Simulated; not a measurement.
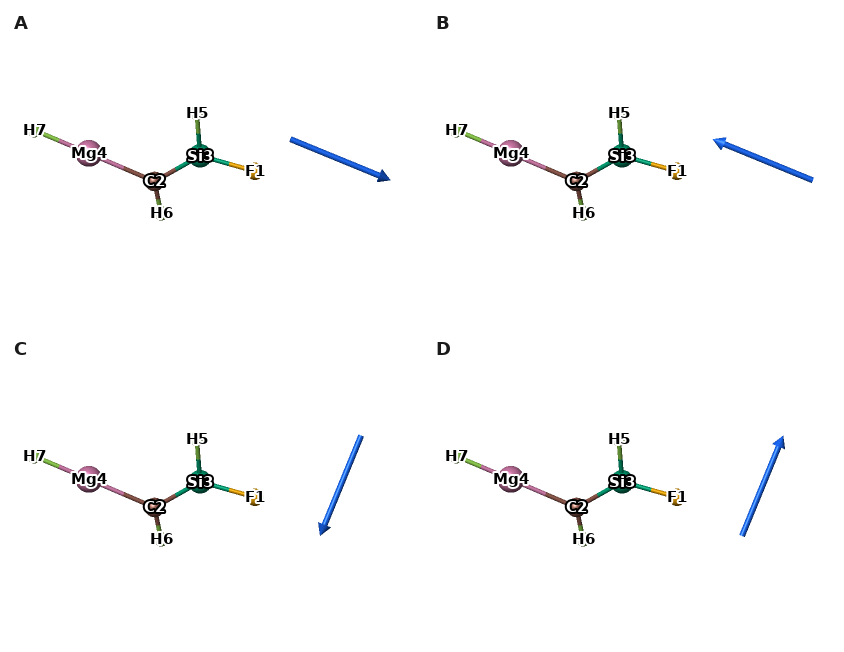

The same molecule four times, each with an arrow. Computed geometry: PBE-D4/def2-SVP optimisation. No frequency run is at hand to confirm it as a minimum. Properties computed with RKS PBE-D4/def2-SVP.

> Which arrow points along the dipole moment, from the negative to the positive end?

B. The dipole moment is 0.35 D; it points from the side of F1 to the side of H7 (the outermost atoms at the two ends).

Run time: the run behind this (7 atoms in its input) took 15 s of wall time on 2 threads of Intel Xeon Platinum 8259CL. The host was shared with other jobs. The program was a development build.
